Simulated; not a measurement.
**Run report: YbAg, single-point calculation**

- system: YbAg (2 atoms in the cell)
- method: DFT PBE, scalar-relativistic, plane waves, PAW, no spin polarisation

The structure was built on a prototype by a generator; it need not be a known phase. Figures and captions count atoms from 1; the log counts them from 0 in places.

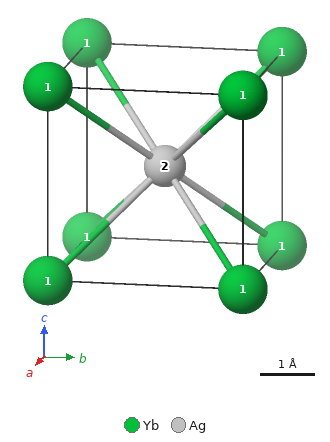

*The structure (ball-and-stick view of the cell of the calculation, seen slightly off an axis; atoms are numbered from 1 in the order of the input). An atom can appear more than once, as a periodic image.*

Near neighbours in the periodic cell (some may lie outside the picture): Yb has 8 Ag at 3.20 Å; Ag has 8 Yb at 3.20 Å.

**Results in brief**

```tsv
quantity	value
outcome	converged
space group (tolerance 0.01 Å)	Pm-3m (221)
electrons treated	43
free energy	−21386.2238 eV
Fermi energy	13.515 eV
gap on the k-point mesh	none (metallic)
pressure	−0.89 GPa
largest force (length of the vector)	under 0.001 eV/Å
hardware	8 threads of AMD EPYC (Zen 5), 32 GiB of memory available, shared host
peak memory	0.44 GiB
```

**Input**
```yaml
crystal:
  lattice:
    - [3.69092081, 0.0, 0.0]
    - [0.0, 3.69092081, 0.0]
    - [0.0, 0.0, 3.69092081]
  atoms:
    - { symbol: Yb, position: [0.0, 0.0, 0.0] }
    - { symbol: Ag, position: [0.5, 0.5, 0.5] }
basis:
  ecutwfc: 420
kpoints:
  mp_grid: { grid: [6, 6, 6] }
hamiltonian:
  xc: pbe
scf:
  occupations: { method: gaussian, width: 0.1 }
output:
  forces: true
  stress: true
  eigenvalues: true
```

Run as:
```bash
dft run input.yaml --threads 8 --pin off --max-ram 14336MiB --backend cpu --events-out ev --progress --plain --runs-dir out
```

**What the program printed**
```
Engine: dft, x86_64-unknown-linux-gnu
Pseudopotentials: kind: paw
Pseudopotential: Yb, paw, valence charge 24, recommended cutoff 420 eV (normal), Yb.paw
Pseudopotential: Ag, paw, valence charge 19, recommended cutoff 420 eV (normal), Ag.paw
Functional definition: PBE
  parameter kappa = 0.804
  parameter beta = 0.06672455060314922
  exchange = pbe_x(kappa = kappa, mu = beta*pi^2/3)
  correlation = pbe_c(beta = beta)
Crystal: 2 atoms, lattice volume = 50.281 Å³
Basis set: ecut = 420 eV, 1021 PW (Γ), exchange–correlation on 50×50×50 points (8 copies of the dense FFT grid, shifted against one another)
Bands: 26, of which v1, the nominal top of the filled ones, is band 22 counted from 1 (21 counted from 0)
Symmetry: 48 space group operations
Space group: Pm-3m (ITA 221), of the structure as read, at distance tolerance 3.7e-5 Å
k-points: 20 of 216
Non-local potential: Yb, projectors of the file, l = 0: 3, l = 1: 2, l = 2: 2, l = 3: 3
Non-local potential: Ag, projectors of the file, l = 0: 3, l = 1: 2, l = 2: 2, l = 3: 1
PAW form: soft (Blöchl's): semilocal exchange-correlation on the pseudo side does not see the compensation charge
PAW one-centre angular grid: Yb, 590 points (default); XC on 64 Gauss nodes
PAW one-centre angular grid: Ag, 590 points (default); XC on 64 Gauss nodes
Initial density: superposition of atomic densities (neutral atoms: chi_scale 0, normalization atom), corrected by the library's trained network
Initial wavefunctions: pseudopotential atomic-orbital guess
Functional: x = pbe(κ = 0.804, μ = 0.2195149727645171), c = pbe(β = 0.06672455060314922)
SCF iter   1: F=—  HF=-21386.235213 eV  |F-HF|=—  |Δ(HF+E_count)|=         —  Δρ=1.38e-2  dr2=8.99e-2  ethr=1.77e-3  ⟨swp⟩=5.1  Hψ=2356  notcnv=0
preconditioner: auto → Resta (q_TF=auto, 2.658 Å⁻¹)  ε∞=12.0  [insulator: Δε(μ)=0.203 eV  Ē_g=9.070 eV  σ=0.100 eV  W_gap=0.61  n_scr=18 (ndim 8)  ℏωp=30.1 eV  f_vac=0.000  D(μ)=1.74/eV (n_scr^D=18)  ε∞_Penn≈12.0]
SCF iter   2: F=—  HF=-21386.225998 eV  |F-HF|=—  |Δ(HF+E_count)|=   9.22e-3  Δρ=4.75e-3  dr2=1.19e-2  ethr=2.09e-4  ⟨swp⟩=1.8  Hψ=744  notcnv=0
SCF iter   3: F=—  HF=-21386.224103 eV  |F-HF|=—  |Δ(HF+E_count)|=   1.89e-3  Δρ=1.43e-3  dr2=1.36e-3  ethr=2.77e-5  ⟨swp⟩=1.9  Hψ=629  notcnv=0  defer=1
SCF iter   4: F=—  HF=-21386.223829 eV  |F-HF|=—  |Δ(HF+E_count)|=   2.74e-4  Δρ=3.79e-4  dr2=3.49e-5  ethr=3.16e-6  ⟨swp⟩=2.1  Hψ=721  notcnv=0  defer=1
SCF iter   5: F=—  HF=-21386.223852 eV  |F-HF|=—  |Δ(HF+E_count)|=   2.39e-5  Δρ=2.28e-4  dr2=2.50e-5  ethr=8.11e-8  ⟨swp⟩=2.0  Hψ=913  notcnv=0  defer=1
SCF iter   6: F=—  HF=-21386.223846 eV  |F-HF|=—  |Δ(HF+E_count)|=   6.42e-6  Δρ=2.83e-5  dr2=3.47e-7  ethr=5.81e-8  ⟨swp⟩=2.0  Hψ=675  notcnv=0  defer=1
SCF iter   7: F=—  HF=-21386.223846 eV  |F-HF|=—  |Δ(HF+E_count)|=   4.74e-7  Δρ=5.85e-5  dr2=1.62e-6  ethr=2.33e-10  ⟨swp⟩=8.7  Hψ=3076  notcnv=0
SCF iter   8: F=—  HF=-21386.223845 eV  |F-HF|=—  |Δ(HF+E_count)|=   2.98e-7  Δρ=1.90e-5  dr2=1.68e-7  ethr=8.08e-10  ⟨swp⟩=2.0  Hψ=658  notcnv=0
SCF iter   9: F=-21386.223845 eV  HF=-21386.223845 eV  |F-HF|=3.55e-8  |Δ(HF+E_count)|=   4.07e-8  Δρ=1.98e-6  dr2=1.51e-9  ethr=2.33e-10  ⟨swp⟩=4.5  Hψ=1981  notcnv=0
SCF 1 converged in 9 iterations: F = -21386.223845 eV  dr2 = 1.51e-9
  greatest PAW one-centre occupation: 1.001 electrons in one spin orbital (limit 2), on the Ag atom at site 1 (counted from 0), in its partial waves of l = 0
SCF converged after 9 iterations
Free energy (F): -21386.223845 eV
Harris-Foulkes:  -21386.223845 eV  (|F-HF|=3.55e-8)
Internal energy: -21386.212906 eV  (E = F + TS)
E sigma→0 (E₀):  -21386.218376 eV
Entropy (-TS):   -0.010939 eV (-5.469 meV/atom)
Fermi energy:    13.514737 eV
--- Per-component energies (eV) ---
  E_band       = -242.019117
  E_kinetic    = 882.203392
  E_local      = -8339.676304  (includes V_loc(G=0)·N_el)
  E_nonlocal   = 627.095584
  E_hartree    = 3659.922899
  E_xc         = -348.879597
  E_vxc        = -439.109437  (∫ρ·V_xc dr)
  E_paw        = -11254.227110  (= ΣΔE_a)
  E_vpaw       = -292.381932  (= ΣTr[D̂ρ^β])
  E_aug_tail   = 0.000309  (compensation charges beyond the density's cutoff)
  E_ewald      = -6612.652080
  E_smearing   = -0.010939  (= −TS)
  E_closure    = 0.000000  (closes the sum)
  Σ components = -21386.223845   (vs F -21386.223845, Δ=0.00e0)
--- Forces (eV/Å), atoms counted from 1 ---
  atom   1  Yb    -0.00000000    -0.00000000     0.00000000
  atom   2  Ag     0.00000000    -0.00000000     0.00000000
  max |Σ_I F_I| component: 5.93e-29 eV/Å
--- Stress (GPa, compression-positive) ---
       -0.894926      -0.000000       0.000000
       -0.000000      -0.894926       0.000000
        0.000000       0.000000      -0.894926
  P = ⅓ Tr σ = -0.8949 GPa (-8.949 kbar)
--- Band table (eV; the first three rows and the last of 20) ---
  k-point 0: bands = ["-78.7859", "-42.2425", "-42.2425", "-42.2425", "-37.9534", "-10.2398", "-10.2398", "-10.2398", "7.3140", "8.3807", "8.3807", "9.0312", "9.0312", "9.0312", "13.2248", "13.2248", "13.2248", "13.2250", "13.2250", "13.2250", "13.2675", "15.3305", "15.3305", "19.4131", "19.4131", "19.4131"]
  k-point 1: bands = ["-78.7859", "-42.2434", "-42.2424", "-42.2424", "-37.9518", "-10.2912", "-10.2361", "-10.2361", "7.7166", "8.4257", "8.5116", "8.9968", "8.9968", "9.0438", "13.2005", "13.2267", "13.2334", "13.2334", "13.2396", "13.2396", "13.2727", "14.9452", "15.2878", "17.8608", "17.8608", "18.6165"]
  k-point 2: bands = ["-78.7858", "-42.2452", "-42.2423", "-42.2423", "-37.9486", "-10.3920", "-10.2286", "-10.2286", "8.5188", "8.5419", "8.9302", "8.9302", "9.0692", "9.1041", "12.9417", "13.2309", "13.2492", "13.2492", "13.2745", "13.2745", "13.2834", "13.3800", "15.1953", "16.7654", "16.7654", "19.2049"]
  k-point 19: bands = ["-78.7856", "-42.2453", "-42.2453", "-42.2453", "-37.9358", "-10.3927", "-10.3927", "-10.3927", "8.6518", "8.6518", "8.6518", "9.3965", "9.3965", "13.0360", "13.0360", "13.0360", "13.0510", "13.2220", "13.2220", "13.2220", "13.2776", "13.2776", "13.2776", "15.9239", "19.5209", "19.5209"]
```

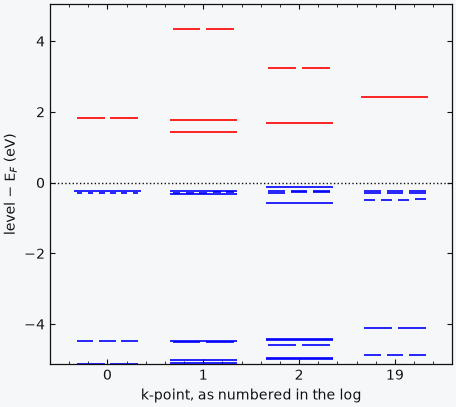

*Kohn–Sham levels near the Fermi level (dotted) at the few k-points that the log prints; levels within 0.02 eV of each other stand side by side.*

The system is metallic on the full mesh.

Timing: the PBE single point behind this (2 atoms in its input) needed 0.32 s of wall time on 8 threads of AMD EPYC 9R45 (Zen 5). The machine was shared with other jobs. The program was a development build.
